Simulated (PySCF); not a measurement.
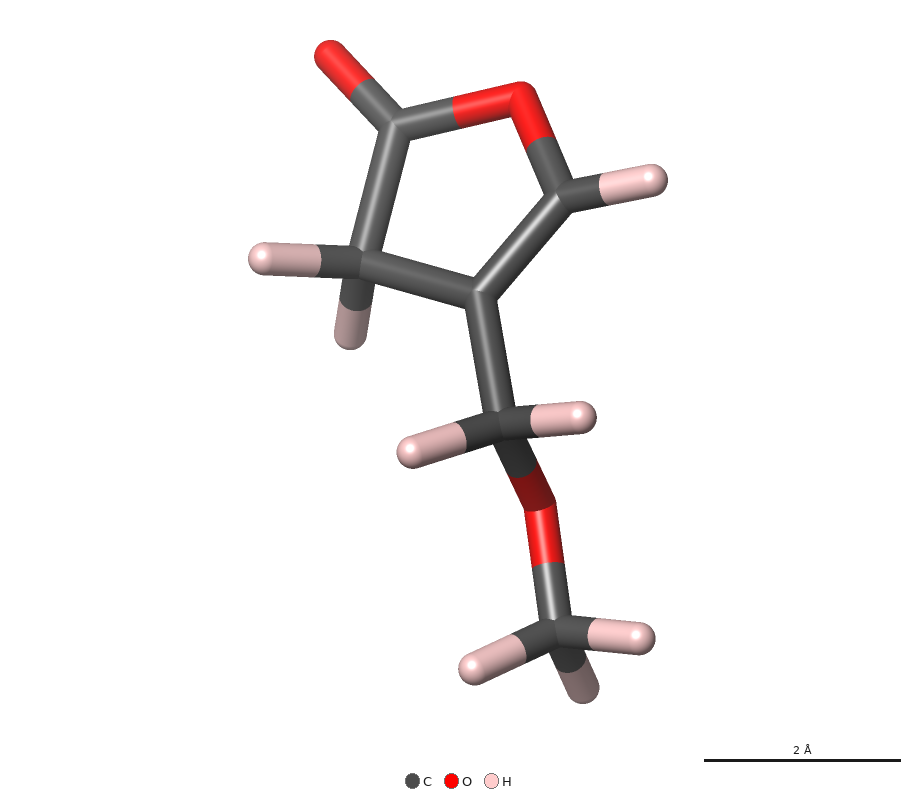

Stick drawing of a structure. Every bond is drawn as one stick, whatever its order.

Geometry: a frame of a GFN2-xTB molecular-dynamics simulation, not a minimum.

Description:

It has 17 atoms: 6 carbon, 8 hydrogen and 3 oxygen (C₆H₈O₃). As SMILES it reads `COCC1=COC(=O)C1`. Independent rings (smallest set): 1 of 5 members. Among its groups: ether, ester, alkene. Coordination: 3 C tetrahedral; 2 O bent; 3 C trigonal planar.

Run time: the PBE0/pcSseg-1 NMR shielding run behind this (17 atoms in its input) took 80 s of wall time on one thread (processor not recorded).
